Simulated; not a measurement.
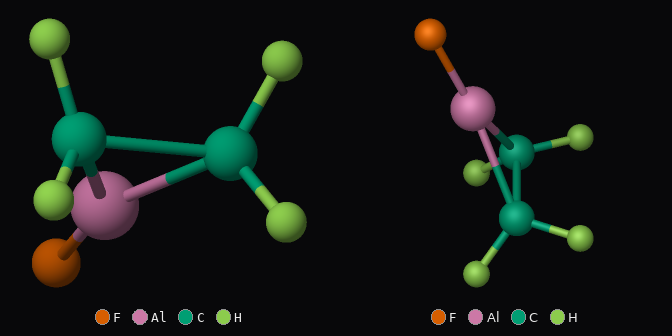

Two views of one molecule.

Identify the structure.

Formula C₂H₄AlF. This geometry has C2v symmetry.

More results for the same structure follow; atom numbers are the same in all pictures, views and colours differ. Computed geometry: PBE0-D4/def2-TZVP optimisation. No frequency run is at hand to confirm it as a minimum.

### Shape

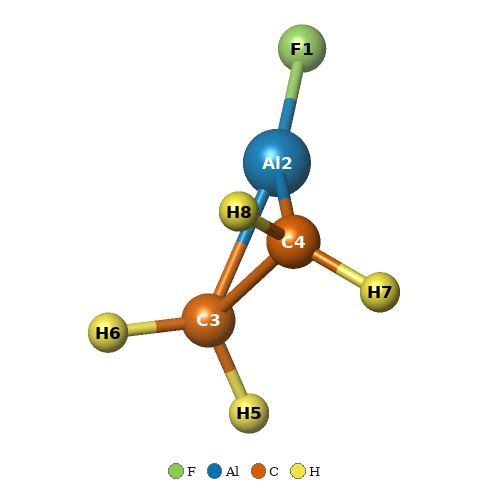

Numbered structure. No frequency run is at hand to confirm it as a minimum.

Which atoms are bonded, and how long are the bonds?

| bond | length (Å) |
| --- | --- |
| F1–Al2 | 1.642 |
| Al2–C3 | 1.882 |
| Al2–C4 | 1.882 |
| C3–C4 | 1.627 |
| C3–H5 | 1.089 |
| C3–H6 | 1.089 |
| C4–H7 | 1.089 |
| C4–H8 | 1.089 |

### Electronic properties

No frequency run is at hand to confirm it as a minimum. Properties computed with RHF-CCSD(T), frozen core/def2-TZVPP.

> What is the T1 diagnostic?

0.012.

### Dipole moment

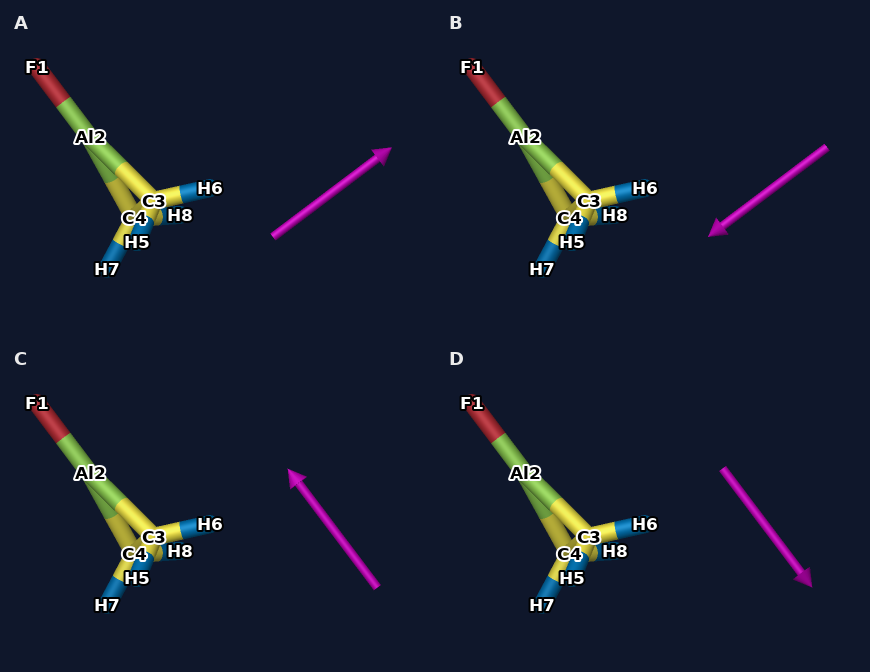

The same molecule four times, each with an arrow. No frequency run is at hand to confirm it as a minimum. Method: RKS PBE0-D4/def2-TZVP.

> Which arrow points along the dipole moment, from the negative to the positive end?

D. The dipole moment is 0.60 D; it points from the side of F1 to the side of H5, H6, H7, H8 (the outermost atoms at the two ends).

### Charges

The questions are on Mulliken charges. No frequency run is at hand to confirm it as a minimum. Level of theory: RKS PBE0-D4/def2-TZVP.

> Which atom carries the highest charge (most positive or least negative)?

Al2 (0.58 e).

> And the lowest?

C3, C4 (−0.40 e).

List the Mulliken charges.

```csv
atom,value (e)
F1,−0.30
Al2,0.58
C3,−0.40
C4,−0.40
H5,0.13
H6,0.13
H7,0.13
H8,0.13
```

Mulliken values depend strongly on the basis set and can even reverse the polarity of a bond.

Wall times with 8 atoms in the input: PBE0-D4/def2-TZVP, 18 s; CCSD(T)/def2-TZVPP, 50 s. They ran on 2 threads of Arm Neoverse V1. Launch command: `dft run in.yaml --threads 2 --pin off --events-out ev --progress --plain --max-ram 4352MiB`. The times give a sense of scale, and aren't a controlled comparison. The hosts were shared, and the program was a development build.
